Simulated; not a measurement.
Geometry relaxation of CH$_{4}$FOSi (part 1 of 2)

- system: CH$_{4}$FOSi, multiplicity 2
- method: HF/3-21G, UHF

The geometry comes from this level: PBE0-D4/def2-TZVP. Figures and captions count atoms from 1; the log counts them from 0 in places.

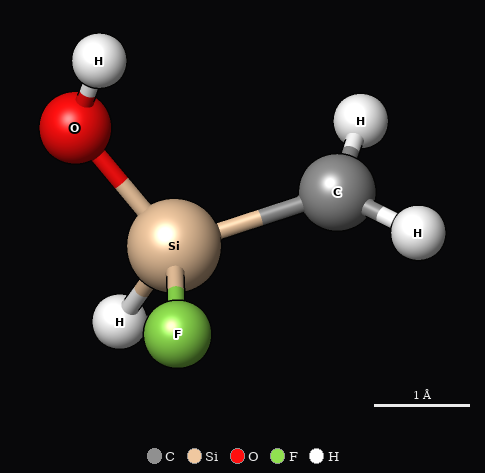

*The structure as given in the input (ball-and-stick view, seen at a tilt).*

Bond lengths as drawn: C–H 1.09 Å, C–Si 1.83 Å, F–Si 1.60 Å, H–O 0.96 Å, H–Si 1.48 Å and O–Si 1.63 Å.

**Results in brief**

- outcome: converged
- total energy: −500.806866 hartree
- basis functions: 48
- largest force: 0.002 eV/Å
- ⟨S²⟩: 0.760
- SCF solution under orbital rotations: stable
- HOMO (either spin): −11.16 eV
- LUMO (either spin): 2.38 eV
- dipole moment: 2.38 D
- hardware: 1 thread of Arm Neoverse V2, 112 GiB of memory available, shared host
- wall time: 28 s
- peak memory: 0.13 GiB

**Input**
```yaml
crystal:
  periodic: [false, false, false]
  atoms:
    - {symbol: C, position_ang: [-1.137900, 0.500400, 0.212700]}
    - {symbol: Si, position_ang: [0.368300, -0.275300, -0.483200]}
    - {symbol: O, position_ang: [1.355200, -0.875000, 0.671700]}
    - {symbol: F, position_ang: [1.114500, 0.855100, -1.332300]}
    - {symbol: H, position_ang: [-1.496300, 1.474500, -0.105100]}
    - {symbol: H, position_ang: [-1.767700, -0.003400, 0.939800]}
    - {symbol: H, position_ang: [0.102300, -1.410300, -1.389200]}
    - {symbol: H, position_ang: [1.553900, -0.323300, 1.429800]}
basis:
  gaussian:
    orbitals: 3-21G.json
magnetization:
  spin_polarized: true
  initial_magnetization: 1
hamiltonian:
  xc: hf
relax:
  f_tol: 0.002
output:
  orbitals: {seedname: orbitals}
```

Launch command:
```bash
dft run in.yaml --threads 1 --pin off --max-ram 3480MiB --events-out events.jsonl --progress --plain --runs-dir runs
```

**Log**
```
The last accepted step is kept in runs//last_step.txt (removed where the run ends without a failure and the disk answers)
Functional definition: HF
  name "HF"
  exchange = exact_x
  correlation = 0
566 factors; integrals over basis functions are off by at most 5.5e-4 eV
mean field evaluation 1: about -13624.9876 eV, gradient 2.5e1 eV
mean field evaluation 2: about -13624.9900 eV, gradient 2.5e1 eV
mean field evaluation 4: about -13627.5019 eV, gradient 1.7e0 eV
mean field evaluation 8: about -13627.5385 eV, gradient 4.7e-4 eV
mean field -13627.53831660 eV, -500.8027960578 hartree, gradient 1.4e-5 eV, S^2 0.760129; 0 other end points of the search recorded, 0 dependent functions left out
the calculation of the forces begins
reference -13627.53831660 eV, -500.8027960578 hartree; 21, 20 occupied and 27, 28 virtual orbitals, 566 factors
relax step   1: F+E_penalty+E_count = -13627.53831660 eV  Δ(F+E_penalty+E_count) = +0.000e0 eV  max|allowed force component| = 1.399e0 eV/Å  Δτ_max = 0.0000 Å  (33 SCF iters, accepted)
these checks for a lower state are left out or cut short: starts, cluster_reference, orbital_swaps, neighbouring_geometries, increment
566 factors; integrals over basis functions are off by at most 5.5e-4 eV
mean field evaluation 16: about -13627.6121 eV, gradient 2.4e-5 eV
mean field -13627.61206180 eV, -500.8055061438 hartree, gradient 2.4e-5 eV, S^2 0.760170; 0 other end points of the search recorded, 0 dependent functions left out
[... from here on the field's lines of each further geometry are left out, up to the last ...]
relax step   2: F+E_penalty+E_count = -13627.61206180 eV  Δ(F+E_penalty+E_count) = -7.375e-2 eV  max|allowed force component| = 6.248e-1 eV/Å  Δτ_max = 0.0404 Å  (26 SCF iters, accepted)
relax step   3: F+E_penalty+E_count = -13627.63553418 eV  Δ(F+E_penalty+E_count) = -2.347e-2 eV  max|allowed force component| = 3.569e-1 eV/Å  Δτ_max = 0.0687 Å  (26 SCF iters, accepted)
relax step   4: F+E_penalty+E_count = -13627.63782765 eV  Δ(F+E_penalty+E_count) = -2.293e-3 eV  max|allowed force component| = 5.448e-1 eV/Å  Δτ_max = 0.0614 Å  (32 SCF iters, accepted)
relax step   5: F+E_penalty+E_count = -13627.64487559 eV  Δ(F+E_penalty+E_count) = -7.048e-3 eV  max|allowed force component| = 2.181e-1 eV/Å  Δτ_max = 0.0403 Å  (26 SCF iters, accepted)
relax step   6: F+E_penalty+E_count = -13627.64549226 eV  Δ(F+E_penalty+E_count) = -6.167e-4 eV  max|allowed force component| = 1.455e-1 eV/Å  Δτ_max = 0.0451 Å  (26 SCF iters, accepted)
relax step   7: F+E_penalty+E_count = -13627.64612350 eV  Δ(F+E_penalty+E_count) = -6.312e-4 eV  max|allowed force component| = 1.595e-1 eV/Å  Δτ_max = 0.0476 Å  (26 SCF iters, accepted)
relax step   8: F+E_penalty+E_count = -13627.64702112 eV  Δ(F+E_penalty+E_count) = -8.976e-4 eV  max|allowed force component| = 5.371e-2 eV/Å  Δτ_max = 0.0329 Å  (26 SCF iters, accepted)
relax step   9: F+E_penalty+E_count = -13627.64762004 eV  Δ(F+E_penalty+E_count) = -5.989e-4 eV  max|allowed force component| = 1.308e-2 eV/Å  Δτ_max = 0.0449 Å  (26 SCF iters, accepted)
relax step  10: F+E_penalty+E_count = -13627.64679494 eV  Δ(F+E_penalty+E_count) = +8.251e-4 eV  max|allowed force component| = 2.390e-1 eV/Å  Δτ_max = 0.1108 Å  (32 SCF iters, rejected (line search))
relax step  11: F+E_penalty+E_count = -13627.64775743 eV  Δ(F+E_penalty+E_count) = -1.374e-4 eV  max|allowed force component| = 1.543e-2 eV/Å  Δτ_max = 0.0242 Å  (25 SCF iters, accepted)
relax step  12: F+E_penalty+E_count = -13627.64714344 eV  Δ(F+E_penalty+E_count) = +6.140e-4 eV  max|allowed force component| = 2.337e-1 eV/Å  Δτ_max = 0.0976 Å  (33 SCF iters, rejected (line search))
relax step  13: F+E_penalty+E_count = -13627.64722516 eV  Δ(F+E_penalty+E_count) = +5.323e-4 eV  max|allowed force component| = 8.841e-2 eV/Å  Δτ_max = 0.0488 Å  (26 SCF iters, rejected (line search))
relax step  14: F+E_penalty+E_count = -13627.64798369 eV  Δ(F+E_penalty+E_count) = -2.263e-4 eV  max|allowed force component| = 7.894e-3 eV/Å  Δτ_max = 0.0244 Å  (25 SCF iters, accepted)
relax step  15: F+E_penalty+E_count = -13627.64823065 eV  Δ(F+E_penalty+E_count) = -2.470e-4 eV  max|allowed force component| = 6.503e-2 eV/Å  Δτ_max = 0.0491 Å  (25 SCF iters, accepted)
relax step  16: F+E_penalty+E_count = -13627.64835728 eV  Δ(F+E_penalty+E_count) = -1.266e-4 eV  max|allowed force component| = 5.757e-2 eV/Å  Δτ_max = 0.0169 Å  (25 SCF iters, accepted)
relax step  17: F+E_penalty+E_count = -13627.64852143 eV  Δ(F+E_penalty+E_count) = -1.641e-4 eV  max|allowed force component| = 6.675e-2 eV/Å  Δτ_max = 0.0518 Å  (25 SCF iters, accepted)
relax step  18: F+E_penalty+E_count = -13627.64866762 eV  Δ(F+E_penalty+E_count) = -1.462e-4 eV  max|allowed force component| = 5.266e-2 eV/Å  Δτ_max = 0.0172 Å  (26 SCF iters, accepted)
relax step  19: F+E_penalty+E_count = -13627.64828830 eV  Δ(F+E_penalty+E_count) = +3.793e-4 eV  max|allowed force component| = 5.064e-2 eV/Å  Δτ_max = 0.0136 Å  (27 SCF iters, rejected (line search))
relax step  20: F+E_penalty+E_count = -13627.64880620 eV  Δ(F+E_penalty+E_count) = -1.386e-4 eV  max|allowed force component| = 1.754e-2 eV/Å  Δτ_max = 0.0066 Å  (27 SCF iters, accepted)
relax step  21: F+E_penalty+E_count = -13627.64888686 eV  Δ(F+E_penalty+E_count) = -8.066e-5 eV  max|allowed force component| = 1.135e-2 eV/Å  Δτ_max = 0.0175 Å  (25 SCF iters, accepted)
relax step  22: F+E_penalty+E_count = -13627.64898448 eV  Δ(F+E_penalty+E_count) = -9.763e-5 eV  max|allowed force component| = 3.223e-2 eV/Å  Δτ_max = 0.0479 Å  (25 SCF iters, accepted)
relax step  23: F+E_penalty+E_count = -13627.64902894 eV  Δ(F+E_penalty+E_count) = -4.445e-5 eV  max|allowed force component| = 1.408e-2 eV/Å  Δτ_max = 0.0073 Å  (26 SCF iters, accepted)
relax step  24: F+E_penalty+E_count = -13627.64905698 eV  Δ(F+E_penalty+E_count) = -2.804e-5 eV  max|allowed force component| = 6.037e-3 eV/Å  Δτ_max = 0.0175 Å  (25 SCF iters, accepted)
relax step  25: F+E_penalty+E_count = -13627.64905300 eV  Δ(F+E_penalty+E_count) = +3.978e-6 eV  max|allowed force component| = 1.348e-2 eV/Å  Δτ_max = 0.0243 Å  (25 SCF iters, rejected (line search))
relax step  26: F+E_penalty+E_count = -13627.64906725 eV  Δ(F+E_penalty+E_count) = -1.027e-5 eV  max|allowed force component| = 2.547e-3 eV/Å  Δτ_max = 0.0119 Å  (26 SCF iters, accepted)
the calculation of the forces begins
reference -13627.64906856 eV, -500.8068661175 hartree; 21, 20 occupied and 27, 28 virtual orbitals, 566 factors
relax step  27: F+E_penalty+E_count = -13627.64906856 eV  Δ(F+E_penalty+E_count) = -1.314e-6 eV  max|allowed force component| = 1.883e-3 eV/Å  Δτ_max = 0.0055 Å  (26 SCF iters, accepted)
```

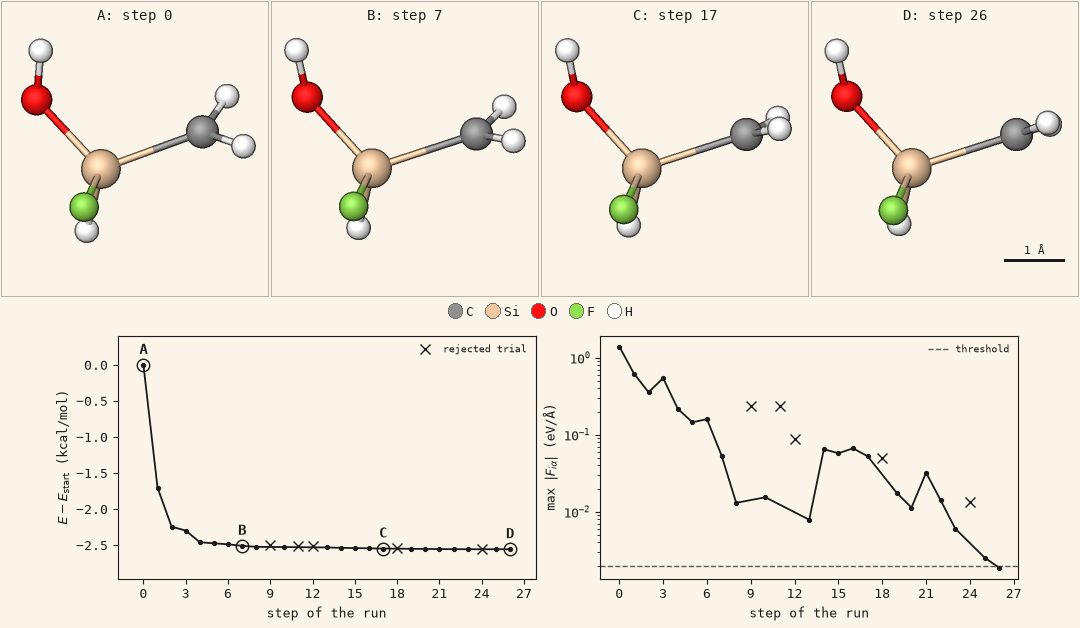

*Frames of the relaxation (ball-and-stick view, seen at a tilt) above the curves, on which the letters mark them (the first geometry is step 0 here and step 1 in the log).*

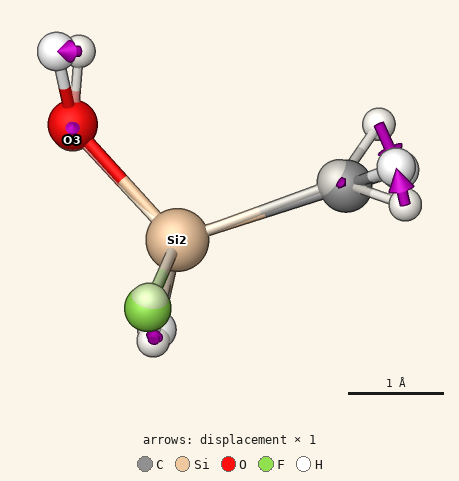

*Start (faint) and end (solid) with the displacements as pink arrows, at true length (ball-and-stick view, seen at a tilt). The two geometries are laid on each other by the best rigid fit.*

Over 26 geometry steps the energy falls by 2.55 kcal/mol. Largest force component: 1.4 eV/Å at the start, 0.0019 eV/Å at the end. The line search rejected the trial steps at points 9, 11, 12, 18, 24 (counted from 0) and went back. H6 moves most after the best rigid fit: 0.54 Å. Largest moves by element: H 0.54 Å, O 0.11 Å, C 0.09 Å, F 0.08 Å, Si 0.04 Å. Among the contacts that change: C1–Si2 1.832 → 1.864 Å, Si2–F4 1.599 → 1.628 Å, Si2–O3 1.633 → 1.651 Å, Si2–H7 1.476 → 1.463 Å. Among the angles that change: Si2–O3–H8 118.2° → 129.8°, C1–Si2–H7 114.2° → 111.0°, O3–Si2–F4 110.7° → 107.5°. (Atoms are counted from 1 in the order of the input.)

```
566 factors; integrals over basis functions are off by at most 6.3e-4 eV
mean field -13627.64906856 eV, -500.8068661175 hartree, gradient 2.7e-5 eV, S^2 0.760148; 1 other end points of the search recorded, 0 dependent functions left out
the calculation of the forces begins
reference -13627.64906856 eV, -500.8068661175 hartree; 21, 20 occupied and 27, 28 virtual orbitals, 566 factors
Total energy: -13627.64906856 eV, -500.8068661175 hartree
Atom 0 at    -1.215761     0.500476     0.174246 Å, force    -0.001883     0.000781     0.001313 eV/Å
Atom 1 at     0.340351    -0.304926    -0.460998 Å, force    -0.000391    -0.000860    -0.001576 eV/Å
Atom 2 at     1.396397    -0.777660     0.716907 Å, force     0.001020    -0.001373     0.000873 eV/Å
Atom 3 at     1.100909     0.797245    -1.386679 Å, force     0.000119     0.000321    -0.000503 eV/Å
Atom 4 at    -1.333015     1.566781     0.265217 Å, force     0.000297    -0.000820    -0.000255 eV/Å
Atom 5 at    -2.060917    -0.084656     0.495076 Å, force     0.000917     0.000414    -0.000550 eV/Å
Atom 6 at     0.029335    -1.495931    -1.252426 Å, force     0.000238     0.000941     0.000583 eV/Å
Atom 7 at     1.835000    -0.258629     1.392857 Å, force    -0.000317     0.000597     0.000115 eV/Å
Dipole moment:    -0.271508     0.124518     0.396089 e Å
```

**Trajectory as extended XYZ (Å, eV, eV/Å), 27 frames, from step=1 to step=27**
```
8
Properties=species:S:1:pos:R:3:forces:R:3 step=1 energy=-13627.53832
C    -1.1379    0.5004    0.2127   -0.9696   0.4740   0.4601
Si    0.3683   -0.2753   -0.4832   -0.7852  -1.3993  -1.1445
O     1.3552   -0.8750    0.6717    0.4583   0.1609   0.7446
F     1.1145    0.8551   -1.3323    0.6817   0.9354  -0.5256
H    -1.4963    1.4745   -0.1051    0.1067  -0.2961   0.0939
H    -1.7677   -0.0034    0.9398    0.1914   0.1505  -0.2234
H     0.1023   -1.4103   -1.3892   -0.1013   0.1833   0.1221
H     1.5539   -0.3233    1.4298    0.4180  -0.2086   0.4729
8
Properties=species:S:1:pos:R:3:forces:R:3 step=2 energy=-13627.61206
C    -1.1517    0.4995    0.2083   -0.3629   0.1683   0.1477
Si    0.3696   -0.2868   -0.4980   -0.4184  -0.6248  -0.2766
O     1.3647   -0.8666    0.6854    0.1039   0.3123   0.2780
F     1.1283    0.8646   -1.3353    0.3570   0.3931  -0.2515
H    -1.5050    1.4695   -0.1044    0.0387  -0.0611   0.0079
H    -1.7758    0.0007    0.9333    0.0569   0.0097  -0.0502
H     0.0759   -1.4095   -1.3985    0.0233   0.0604   0.0621
H     1.5863   -0.3287    1.4534    0.2015  -0.2579   0.0826
8
Properties=species:S:1:pos:R:3:forces:R:3 step=3 energy=-13627.63553
C    -1.1785    0.5079    0.2057    0.0772  -0.0409  -0.0739
Si    0.3604   -0.2853   -0.4969    0.0669  -0.0530   0.1188
O     1.3720   -0.8622    0.6888   -0.1336   0.3569   0.0604
F     1.1474    0.8667   -1.3363   -0.0236  -0.0221   0.0456
H    -1.5290    1.4738   -0.1123   -0.0003   0.0375  -0.0098
H    -1.8030    0.0039    0.9222   -0.0096  -0.0283   0.0265
H     0.0733   -1.4084   -1.3881   -0.0142  -0.0296  -0.0199
H     1.6497   -0.3540    1.4611    0.0371  -0.2204  -0.1477
8
Properties=species:S:1:pos:R:3:forces:R:3 step=4 energy=-13627.63783
C    -1.1986    0.4984    0.1803    0.1519  -0.0830   0.0707
Si    0.3553   -0.2846   -0.4889   -0.0453  -0.1338   0.0851
O     1.3473   -0.8537    0.7122   -0.2648  -0.0532  -0.5448
F     1.1443    0.8643   -1.3289    0.0286  -0.0055   0.0521
H    -1.5049    1.4914   -0.0806   -0.0854   0.1744  -0.0693
H    -1.8276   -0.0107    0.8887   -0.0526  -0.0386   0.0005
H     0.0717   -1.4137   -1.3733    0.0238  -0.0451  -0.0209
H     1.7048   -0.3488    1.4347    0.2439   0.1848   0.4266
8
Properties=species:S:1:pos:R:3:forces:R:3 step=5 energy=-13627.64488
C    -1.1988    0.5071    0.1877    0.0219  -0.0472   0.0106
Si    0.3503   -0.2855   -0.4809    0.0372  -0.0282   0.0901
O     1.3508   -0.8523    0.7109   -0.1158   0.0379  -0.2181
F     1.1416    0.8662   -1.3163    0.0080  -0.0236   0.0216
H    -1.5142    1.4961   -0.0927   -0.0188   0.0391  -0.0086
H    -1.8485   -0.0138    0.8703   -0.0158   0.0125  -0.0054
H     0.0675   -1.4161   -1.3656    0.0094  -0.0196  -0.0063
H     1.7437   -0.3589    1.4308    0.0739   0.0292   0.1163
8
Properties=species:S:1:pos:R:3:forces:R:3 step=6 energy=-13627.64549
C    -1.2037    0.5013    0.1899    0.0872   0.0665  -0.0837
Si    0.3484   -0.2871   -0.4763    0.0168  -0.0689   0.0562
O     1.3584   -0.8452    0.7089   -0.0732   0.0236  -0.1455
F     1.1329    0.8637   -1.3193   -0.0092  -0.0088   0.0278
H    -1.4894    1.5050   -0.0702   -0.0309   0.0529  -0.0023
H    -1.8820   -0.0178    0.8404   -0.0521  -0.0760   0.0592
H     0.0683   -1.4231   -1.3554    0.0014  -0.0134  -0.0054
H     1.7595   -0.3542    1.4261    0.0601   0.0241   0.0938
```
